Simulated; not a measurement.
# Molecular dynamics, with input and output: CH$_{6}$FSi (part 1 of 3)

- system: CH$_{6}$FSi, multiplicity 2
- method: UKS revPBE/6-31G*

It belongs to a series of runs on one base structure; here: dynamics from the highest image of the converged band.

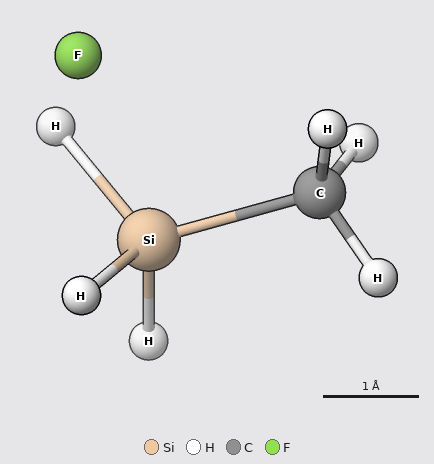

*The structure as given in the input (ball-and-stick view, seen at a tilt).*

Bond lengths as drawn: C–H 1.10 Å, C–Si 1.89 Å and H–Si 1.50 to 1.71 Å.

Input file
```yaml
crystal:
  periodic: [false, false, false]
  atoms:
    - { symbol: Si, position_ang: [0.065899, -0.002568, 0.08061] }
    - { symbol: H, position_ang: [-0.424718, -0.702767, 1.557418] }
    - { symbol: H, position_ang: [1.557018, 0.129963, 0.053071] }
    - { symbol: C, position_ang: [-0.884391, 1.544079, -0.446371] }
    - { symbol: H, position_ang: [-1.967766, 1.403331, -0.2913] }
    - { symbol: H, position_ang: [-0.565908, 2.425839, 0.13253] }
    - { symbol: H, position_ang: [-0.720792, 1.745279, -1.52007] }
    - { symbol: H, position_ang: [-0.295344, -1.119458, -0.889448] }
    - { symbol: F, position_ang: [-0.121899, 0.396202, 2.129962] }
magnetization:
  spin_polarized: true
  initial_magnetization: 1
basis:
  gaussian: { orbitals: "6-31G*" }
hamiltonian:
  xc: revpbe
md:
  timestep: 0.5
  n_steps: 200
  ensemble: nve
  temperature: 100.0
  initial_velocities: maxwell_boltzmann
  seed: 9445
```

Hardware: 1 thread of Arm Neoverse V1, 24 GiB of memory available, shared host.

Run as:
```bash
dft run input.yaml --threads 1 --pin off --max-ram 2048MiB --backend cpu --events-out ev --progress --plain --runs-dir out
```

Output
```
Engine: dft, aarch64-unknown-linux-gnu
Functional definition: revPBE
  parameter kappa = 1.245
  parameter beta = 0.06672455060314922
  exchange = pbe_x(kappa = kappa, mu = beta*pi^2/3)
  correlation = pbe_c(beta = beta)
773 factors; their error is unknown
mean field evaluation 1: about -11717.9167 eV, gradient 3.5e1 eV
mean field evaluation 2: about -11708.8841 eV, gradient 5.5e1 eV
mean field evaluation 4: about -11723.4436 eV, gradient 4.8e0 eV
mean field evaluation 8: about -11723.4777 eV, gradient 4.5e-2 eV
mean field evaluation 16: about -11723.4777 eV, gradient 1.0e-5 eV
mean field -11723.47768513 eV, -430.8298584700 hartree, gradient 1.0e-5 eV, S^2 0.751324; 0 other end points of the search recorded, 0 dependent functions left out
the calculation of the forces begins
reference -11723.47772326 eV, -430.8298598710 hartree; 18, 17 occupied and 43, 44 virtual orbitals, 773 factors
md step     0: t =     0.00 fs  T =   100.0 K  F+E_penalty+E_count = -11723.47768513 eV  E_kin = 0.090482 eV  conserved = -11723.38720313 eV  (27 SCF iters)
these checks for a lower state are left out or cut short: starts, cluster_reference, orbital_swaps, neighbouring_geometries, increment
773 factors; their error is unknown
mean field -11723.47608536 eV, -430.8297996796 hartree, gradient 1.2e-5 eV, S^2 0.751318; 0 other end points of the search recorded, 0 dependent functions left out
the calculation of the forces begins
reference -11723.47612355 eV, -430.8298010830 hartree; 18, 17 occupied and 43, 44 virtual orbitals, 773 factors
md step     1: t =     0.50 fs  T =    98.3 K  F+E_penalty+E_count = -11723.47608536 eV  E_kin = 0.088903 eV  conserved = -11723.38718237 eV  (31 SCF iters)
[... from here on the SCF iterations and repeated set-up lines of each step are left out, up to the last step ...]
md step     2: t =     1.00 fs  T =    93.6 K  F+E_penalty+E_count = -11723.47184372 eV  E_kin = 0.084717 eV  conserved = -11723.38712649 eV  (31 SCF iters)
md step     3: t =     1.50 fs  T =    87.1 K  F+E_penalty+E_count = -11723.46583800 eV  E_kin = 0.078788 eV  conserved = -11723.38704987 eV  (31 SCF iters)
md step     4: t =     2.00 fs  T =    79.9 K  F+E_penalty+E_count = -11723.45926803 eV  E_kin = 0.072294 eV  conserved = -11723.38697384 eV  (26 SCF iters)
md step     5: t =     2.50 fs  T =    73.4 K  F+E_penalty+E_count = -11723.45332264 eV  E_kin = 0.066403 eV  conserved = -11723.38691959 eV  (25 SCF iters)
md step     6: t =     3.00 fs  T =    68.5 K  F+E_penalty+E_count = -11723.44885107 eV  E_kin = 0.061951 eV  conserved = -11723.38690018 eV  (25 SCF iters)
md step     7: t =     3.50 fs  T =    65.5 K  F+E_penalty+E_count = -11723.44615988 eV  E_kin = 0.059244 eV  conserved = -11723.38691565 eV  (25 SCF iters)
md step     8: t =     4.00 fs  T =    64.2 K  F+E_penalty+E_count = -11723.44501041 eV  E_kin = 0.058057 eV  conserved = -11723.38695381 eV  (25 SCF iters)
md step     9: t =     4.50 fs  T =    63.9 K  F+E_penalty+E_count = -11723.44480808 eV  E_kin = 0.057813 eV  conserved = -11723.38699532 eV  (25 SCF iters)
md step    10: t =     5.00 fs  T =    64.0 K  F+E_penalty+E_count = -11723.44490018 eV  E_kin = 0.057878 eV  conserved = -11723.38702173 eV  (25 SCF iters)
md step    11: t =     5.50 fs  T =    63.9 K  F+E_penalty+E_count = -11723.44486232 eV  E_kin = 0.057840 eV  conserved = -11723.38702236 eV  (25 SCF iters)
md step    12: t =     6.00 fs  T =    63.7 K  F+E_penalty+E_count = -11723.44467265 eV  E_kin = 0.057677 eV  conserved = -11723.38699594 eV  (31 SCF iters)
md step    13: t =     6.50 fs  T =    63.9 K  F+E_penalty+E_count = -11723.44473251 eV  E_kin = 0.057782 eV  conserved = -11723.38695060 eV  (31 SCF iters)
md step    14: t =     7.00 fs  T =    65.0 K  F+E_penalty+E_count = -11723.44574399 eV  E_kin = 0.058844 eV  conserved = -11723.38690008 eV  (31 SCF iters)
md step    15: t =     7.50 fs  T =    68.1 K  F+E_penalty+E_count = -11723.44849817 eV  E_kin = 0.061639 eV  conserved = -11723.38685922 eV  (31 SCF iters)
md step    16: t =     8.00 fs  T =    73.8 K  F+E_penalty+E_count = -11723.45364106 eV  E_kin = 0.066800 eV  conserved = -11723.38684074 eV  (30 SCF iters)
md step    17: t =     8.50 fs  T =    82.5 K  F+E_penalty+E_count = -11723.46147426 eV  E_kin = 0.074622 eV  conserved = -11723.38685255 eV  (31 SCF iters)
md step    18: t =     9.00 fs  T =    93.9 K  F+E_penalty+E_count = -11723.47183278 eV  E_kin = 0.084936 eV  conserved = -11723.38689690 eV  (31 SCF iters)
md step    19: t =     9.50 fs  T =   107.3 K  F+E_penalty+E_count = -11723.48405844 eV  E_kin = 0.097088 eV  conserved = -11723.38696997 eV  (28 SCF iters)
md step    20: t =    10.00 fs  T =   121.6 K  F+E_penalty+E_count = -11723.49707021 eV  E_kin = 0.110007 eV  conserved = -11723.38706309 eV  (30 SCF iters)
md step    21: t =    10.50 fs  T =   135.2 K  F+E_penalty+E_count = -11723.50951400 eV  E_kin = 0.122349 eV  conserved = -11723.38716544 eV  (31 SCF iters)
md step    22: t =    11.00 fs  T =   146.7 K  F+E_penalty+E_count = -11723.51995832 eV  E_kin = 0.132694 eV  conserved = -11723.38726440 eV  (31 SCF iters)
md step    23: t =    11.50 fs  T =   154.5 K  F+E_penalty+E_count = -11723.52710855 eV  E_kin = 0.139762 eV  conserved = -11723.38734704 eV  (31 SCF iters)
md step    24: t =    12.00 fs  T =   157.6 K  F+E_penalty+E_count = -11723.53002224 eV  E_kin = 0.142623 eV  conserved = -11723.38739900 eV  (31 SCF iters)
md step    25: t =    12.50 fs  T =   155.8 K  F+E_penalty+E_count = -11723.52834031 eV  E_kin = 0.140940 eV  conserved = -11723.38740074 eV  (31 SCF iters)
md step    26: t =    13.00 fs  T =   149.5 K  F+E_penalty+E_count = -11723.52257088 eV  E_kin = 0.135243 eV  conserved = -11723.38732820 eV  (31 SCF iters)
md step    27: t =    13.50 fs  T =   140.6 K  F+E_penalty+E_count = -11723.51440294 eV  E_kin = 0.127238 eV  conserved = -11723.38716460 eV  (30 SCF iters)
md step    28: t =    14.00 fs  T =   132.5 K  F+E_penalty+E_count = -11723.50686172 eV  E_kin = 0.119934 eV  conserved = -11723.38692804 eV  (30 SCF iters)
md step    29: t =    14.50 fs  T =   129.6 K  F+E_penalty+E_count = -11723.50392551 eV  E_kin = 0.117231 eV  conserved = -11723.38669460 eV  (30 SCF iters)
md step    30: t =    15.00 fs  T =   135.6 K  F+E_penalty+E_count = -11723.50931210 eV  E_kin = 0.122729 eV  conserved = -11723.38658261 eV  (31 SCF iters)
md step    31: t =    15.50 fs  T =   152.6 K  F+E_penalty+E_count = -11723.52472459 eV  E_kin = 0.138044 eV  conserved = -11723.38668102 eV  (31 SCF iters)
md step    32: t =    16.00 fs  T =   178.6 K  F+E_penalty+E_count = -11723.54859520 eV  E_kin = 0.161622 eV  conserved = -11723.38697295 eV  (30 SCF iters)
md step    33: t =    16.50 fs  T =   208.9 K  F+E_penalty+E_count = -11723.57638189 eV  E_kin = 0.189047 eV  conserved = -11723.38733528 eV  (31 SCF iters)
md step    34: t =    17.00 fs  T =   237.4 K  F+E_penalty+E_count = -11723.60241286 eV  E_kin = 0.214794 eV  conserved = -11723.38761864 eV  (31 SCF iters)
md step    35: t =    17.50 fs  T =   259.1 K  F+E_penalty+E_count = -11723.62213074 eV  E_kin = 0.234396 eV  conserved = -11723.38773482 eV  (31 SCF iters)
md step    36: t =    18.00 fs  T =   271.7 K  F+E_penalty+E_count = -11723.63347899 eV  E_kin = 0.245797 eV  conserved = -11723.38768182 eV  (31 SCF iters)
md step    37: t =    18.50 fs  T =   275.7 K  F+E_penalty+E_count = -11723.63701219 eV  E_kin = 0.249497 eV  conserved = -11723.38751483 eV  (31 SCF iters)
md step    38: t =    19.00 fs  T =   273.9 K  F+E_penalty+E_count = -11723.63511825 eV  E_kin = 0.247816 eV  conserved = -11723.38730250 eV  (29 SCF iters)
md step    39: t =    19.50 fs  T =   269.5 K  F+E_penalty+E_count = -11723.63098446 eV  E_kin = 0.243885 eV  conserved = -11723.38709921 eV  (31 SCF iters)
md step    40: t =    20.00 fs  T =   266.1 K  F+E_penalty+E_count = -11723.62774472 eV  E_kin = 0.240809 eV  conserved = -11723.38693555 eV  (31 SCF iters)
md step    41: t =    20.50 fs  T =   266.5 K  F+E_penalty+E_count = -11723.62796688 eV  E_kin = 0.241144 eV  conserved = -11723.38682316 eV  (31 SCF iters)
md step    42: t =    21.00 fs  T =   272.6 K  F+E_penalty+E_count = -11723.63344020 eV  E_kin = 0.246678 eV  conserved = -11723.38676202 eV  (31 SCF iters)
md step    43: t =    21.50 fs  T =   285.6 K  F+E_penalty+E_count = -11723.64514641 eV  E_kin = 0.258396 eV  conserved = -11723.38675084 eV  (30 SCF iters)
md step    44: t =    22.00 fs  T =   305.6 K  F+E_penalty+E_count = -11723.66326583 eV  E_kin = 0.276470 eV  conserved = -11723.38679620 eV  (30 SCF iters)
md step    45: t =    22.50 fs  T =   331.7 K  F+E_penalty+E_count = -11723.68708497 eV  E_kin = 0.300167 eV  conserved = -11723.38691809 eV  (31 SCF iters)
md step    46: t =    23.00 fs  T =   362.0 K  F+E_penalty+E_count = -11723.71472810 eV  E_kin = 0.327581 eV  conserved = -11723.38714669 eV  (30 SCF iters)
md step    47: t =    23.50 fs  T =   392.7 K  F+E_penalty+E_count = -11723.74278072 eV  E_kin = 0.355280 eV  conserved = -11723.38750063 eV  (30 SCF iters)
md step    48: t =    24.00 fs  T =   418.0 K  F+E_penalty+E_count = -11723.76615013 eV  E_kin = 0.378210 eV  conserved = -11723.38793994 eV  (31 SCF iters)
md step    49: t =    24.50 fs  T =   431.6 K  F+E_penalty+E_count = -11723.77885442 eV  E_kin = 0.390545 eV  conserved = -11723.38830948 eV  (31 SCF iters)
md step    50: t =    25.00 fs  T =   429.0 K  F+E_penalty+E_count = -11723.77649276 eV  E_kin = 0.388156 eV  conserved = -11723.38833635 eV  (30 SCF iters)
md step    51: t =    25.50 fs  T =   411.6 K  F+E_penalty+E_count = -11723.76021486 eV  E_kin = 0.372423 eV  conserved = -11723.38779204 eV  (30 SCF iters)
md step    52: t =    26.00 fs  T =   389.9 K  F+E_penalty+E_count = -11723.73961949 eV  E_kin = 0.352802 eV  conserved = -11723.38681737 eV  (31 SCF iters)
md step    53: t =    26.50 fs  T =   380.2 K  F+E_penalty+E_count = -11723.73004608 eV  E_kin = 0.343986 eV  conserved = -11723.38606030 eV  (30 SCF iters)
md step    54: t =    27.00 fs  T =   394.2 K  F+E_penalty+E_count = -11723.74289577 eV  E_kin = 0.356711 eV  conserved = -11723.38618444 eV  (31 SCF iters)
md step    55: t =    27.50 fs  T =   430.0 K  F+E_penalty+E_count = -11723.77622773 eV  E_kin = 0.389091 eV  conserved = -11723.38713684 eV  (31 SCF iters)
md step    56: t =    28.00 fs  T =   472.4 K  F+E_penalty+E_count = -11723.81558822 eV  E_kin = 0.427400 eV  conserved = -11723.38818782 eV  (30 SCF iters)
md step    57: t =    28.50 fs  T =   503.8 K  F+E_penalty+E_count = -11723.84451562 eV  E_kin = 0.455826 eV  conserved = -11723.38868966 eV  (28 SCF iters)
md step    58: t =    29.00 fs  T =   514.8 K  F+E_penalty+E_count = -11723.85432674 eV  E_kin = 0.465796 eV  conserved = -11723.38853095 eV  (31 SCF iters)
md step    59: t =    29.50 fs  T =   506.6 K  F+E_penalty+E_count = -11723.84637902 eV  E_kin = 0.458406 eV  conserved = -11723.38797261 eV  (31 SCF iters)
md step    60: t =    30.00 fs  T =   487.7 K  F+E_penalty+E_count = -11723.82856961 eV  E_kin = 0.441245 eV  conserved = -11723.38732495 eV  (31 SCF iters)
md step    61: t =    30.50 fs  T =   468.5 K  F+E_penalty+E_count = -11723.81065677 eV  E_kin = 0.423867 eV  conserved = -11723.38678987 eV  (31 SCF iters)
md step    62: t =    31.00 fs  T =   458.1 K  F+E_penalty+E_count = -11723.80096533 eV  E_kin = 0.414507 eV  conserved = -11723.38645857 eV  (32 SCF iters)
md step    63: t =    31.50 fs  T =   462.4 K  F+E_penalty+E_count = -11723.80474220 eV  E_kin = 0.418380 eV  conserved = -11723.38636205 eV  (32 SCF iters)
md step    64: t =    32.00 fs  T =   483.0 K  F+E_penalty+E_count = -11723.82351397 eV  E_kin = 0.437000 eV  conserved = -11723.38651364 eV  (32 SCF iters)
md step    65: t =    32.50 fs  T =   517.1 K  F+E_penalty+E_count = -11723.85484241 eV  E_kin = 0.467921 eV  conserved = -11723.38692157 eV  (30 SCF iters)
md step    66: t =    33.00 fs  T =   557.8 K  F+E_penalty+E_count = -11723.89229399 eV  E_kin = 0.504728 eV  conserved = -11723.38756616 eV  (30 SCF iters)
md step    67: t =    33.50 fs  T =   594.2 K  F+E_penalty+E_count = -11723.92598280 eV  E_kin = 0.537646 eV  conserved = -11723.38833687 eV  (30 SCF iters)
md step    68: t =    34.00 fs  T =   614.1 K  F+E_penalty+E_count = -11723.94460111 eV  E_kin = 0.555646 eV  conserved = -11723.38895512 eV  (31 SCF iters)
md step    69: t =    34.50 fs  T =   608.9 K  F+E_penalty+E_count = -11723.93993655 eV  E_kin = 0.550955 eV  conserved = -11723.38898191 eV  (30 SCF iters)
md step    70: t =    35.00 fs  T =   580.5 K  F+E_penalty+E_count = -11723.91337507 eV  E_kin = 0.525284 eV  conserved = -11723.38809062 eV  (31 SCF iters)
md step    71: t =    35.50 fs  T =   545.3 K  F+E_penalty+E_count = -11723.87999643 eV  E_kin = 0.493398 eV  conserved = -11723.38659874 eV  (30 SCF iters)
md step    72: t =    36.00 fs  T =   527.5 K  F+E_penalty+E_count = -11723.86291208 eV  E_kin = 0.477309 eV  conserved = -11723.38560318 eV  (30 SCF iters)
md step    73: t =    36.50 fs  T =   542.7 K  F+E_penalty+E_count = -11723.87702403 eV  E_kin = 0.491008 eV  conserved = -11723.38601607 eV  (31 SCF iters)
md step    74: t =    37.00 fs  T =   584.3 K  F+E_penalty+E_count = -11723.91614742 eV  E_kin = 0.528676 eV  conserved = -11723.38747182 eV  (30 SCF iters)
md step    75: t =    37.50 fs  T =   629.3 K  F+E_penalty+E_count = -11723.95817637 eV  E_kin = 0.569402 eV  conserved = -11723.38877388 eV  (31 SCF iters)
md step    76: t =    38.00 fs  T =   655.6 K  F+E_penalty+E_count = -11723.98234644 eV  E_kin = 0.593177 eV  conserved = -11723.38916933 eV  (27 SCF iters)
md step    77: t =    38.50 fs  T =   654.6 K  F+E_penalty+E_count = -11723.98100548 eV  E_kin = 0.592270 eV  conserved = -11723.38873499 eV  (31 SCF iters)
md step    78: t =    39.00 fs  T =   631.6 K  F+E_penalty+E_count = -11723.95944363 eV  E_kin = 0.571525 eV  conserved = -11723.38791902 eV  (31 SCF iters)
md step    79: t =    39.50 fs  T =   599.5 K  F+E_penalty+E_count = -11723.92955101 eV  E_kin = 0.542442 eV  conserved = -11723.38710899 eV  (31 SCF iters)
md step    80: t =    40.00 fs  T =   571.6 K  F+E_penalty+E_count = -11723.90374636 eV  E_kin = 0.517230 eV  conserved = -11723.38651665 eV  (31 SCF iters)
md step    81: t =    40.50 fs  T =   558.3 K  F+E_penalty+E_count = -11723.89135343 eV  E_kin = 0.505123 eV  conserved = -11723.38623049 eV  (26 SCF iters)
md step    82: t =    41.00 fs  T =   564.4 K  F+E_penalty+E_count = -11723.89692322 eV  E_kin = 0.510636 eV  conserved = -11723.38628691 eV  (25 SCF iters)
md step    83: t =    41.50 fs  T =   588.9 K  F+E_penalty+E_count = -11723.91953475 eV  E_kin = 0.532835 eV  conserved = -11723.38670017 eV  (31 SCF iters)
md step    84: t =    42.00 fs  T =   624.7 K  F+E_penalty+E_count = -11723.95264554 eV  E_kin = 0.565206 eV  conserved = -11723.38743905 eV  (31 SCF iters)
md step    85: t =    42.50 fs  T =   659.2 K  F+E_penalty+E_count = -11723.98484797 eV  E_kin = 0.596495 eV  conserved = -11723.38835261 eV  (31 SCF iters)
md step    86: t =    43.00 fs  T =   678.0 K  F+E_penalty+E_count = -11724.00259552 eV  E_kin = 0.613511 eV  conserved = -11723.38908440 eV  (31 SCF iters)
md step    87: t =    43.50 fs  T =   670.7 K  F+E_penalty+E_count = -11723.99596831 eV  E_kin = 0.606864 eV  conserved = -11723.38910452 eV  (29 SCF iters)
md step    88: t =    44.00 fs  T =   639.3 K  F+E_penalty+E_count = -11723.96649616 eV  E_kin = 0.578420 eV  conserved = -11723.38807621 eV  (31 SCF iters)
md step    89: t =    44.50 fs  T =   602.1 K  F+E_penalty+E_count = -11723.93124844 eV  E_kin = 0.544773 eV  conserved = -11723.38647577 eV  (30 SCF iters)
md step    90: t =    45.00 fs  T =   584.9 K  F+E_penalty+E_count = -11723.91478174 eV  E_kin = 0.529186 eV  conserved = -11723.38559577 eV  (30 SCF iters)
md step    91: t =    45.50 fs  T =   601.2 K  F+E_penalty+E_count = -11723.93022961 eV  E_kin = 0.543960 eV  conserved = -11723.38626999 eV  (31 SCF iters)
md step    92: t =    46.00 fs  T =   640.7 K  F+E_penalty+E_count = -11723.96757351 eV  E_kin = 0.579741 eV  conserved = -11723.38783230 eV  (31 SCF iters)
md step    93: t =    46.50 fs  T =   678.6 K  F+E_penalty+E_count = -11724.00298096 eV  E_kin = 0.614011 eV  conserved = -11723.38897013 eV  (31 SCF iters)
md step    94: t =    47.00 fs  T =   694.9 K  F+E_penalty+E_count = -11724.01787336 eV  E_kin = 0.628784 eV  conserved = -11723.38908913 eV  (28 SCF iters)
md step    95: t =    47.50 fs  T =   685.4 K  F+E_penalty+E_count = -11724.00863349 eV  E_kin = 0.620179 eV  conserved = -11723.38845442 eV  (29 SCF iters)
md step    96: t =    48.00 fs  T =   658.8 K  F+E_penalty+E_count = -11723.98365685 eV  E_kin = 0.596072 eV  conserved = -11723.38758504 eV  (30 SCF iters)
md step    97: t =    48.50 fs  T =   628.8 K  F+E_penalty+E_count = -11723.95577891 eV  E_kin = 0.568931 eV  conserved = -11723.38684789 eV  (31 SCF iters)
md step    98: t =    49.00 fs  T =   607.8 K  F+E_penalty+E_count = -11723.93638035 eV  E_kin = 0.549976 eV  conserved = -11723.38640429 eV  (32 SCF iters)
md step    99: t =    49.50 fs  T =   603.6 K  F+E_penalty+E_count = -11723.93248384 eV  E_kin = 0.546186 eV  conserved = -11723.38629803 eV  (26 SCF iters)
md step   100: t =    50.00 fs  T =   618.1 K  F+E_penalty+E_count = -11723.94578681 eV  E_kin = 0.559253 eV  conserved = -11723.38653385 eV  (32 SCF iters)
md step   101: t =    50.50 fs  T =   647.0 K  F+E_penalty+E_count = -11723.97251477 eV  E_kin = 0.585416 eV  conserved = -11723.38709874 eV  (31 SCF iters)
md step   102: t =    51.00 fs  T =   680.6 K  F+E_penalty+E_count = -11724.00378341 eV  E_kin = 0.615865 eV  conserved = -11723.38791860 eV  (31 SCF iters)
md step   103: t =    51.50 fs  T =   705.5 K  F+E_penalty+E_count = -11724.02710668 eV  E_kin = 0.638341 eV  conserved = -11723.38876520 eV  (30 SCF iters)
md step   104: t =    52.00 fs  T =   708.6 K  F+E_penalty+E_count = -11724.03033315 eV  E_kin = 0.641144 eV  conserved = -11723.38918963 eV  (31 SCF iters)
md step   105: t =    52.50 fs  T =   685.2 K  F+E_penalty+E_count = -11724.00863610 eV  E_kin = 0.619957 eV  conserved = -11723.38867884 eV  (30 SCF iters)
md step   106: t =    53.00 fs  T =   645.9 K  F+E_penalty+E_count = -11723.97166395 eV  E_kin = 0.584456 eV  conserved = -11723.38720747 eV  (31 SCF iters)
```

Timing: the revPBE/6-31G* dynamics run behind this (9 atoms in its input) took 8.7 min of wall time on one thread of Arm Neoverse V1. The machine was shared, so the time is rough. The program was a development build.
